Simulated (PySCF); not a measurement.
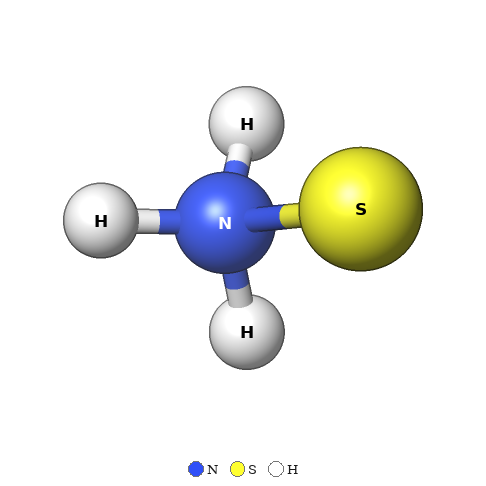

Computed geometry: PBE0/def2-TZVP optimisation. Level of theory: RKS-based PBE0, N def2-TZVP, S def2-TZVP, H def2-TZVP; non-relativistic; density fitting (PySCF 2.14.0).

### What is the HOMO energy (Kohn–Sham orbital)?

−5.47 eV.

### Give the dipole moment at this level.

6.11 D.

### What is the HOMO–LUMO gap?

4.84 eV.

### What is the mean static polarisability?

25.3 bohr³.

Run time: the PySCF run behind this (5 atoms in its input) took 30 s of wall time on 2 threads of Arm Neoverse N1. The host was shared with other jobs.
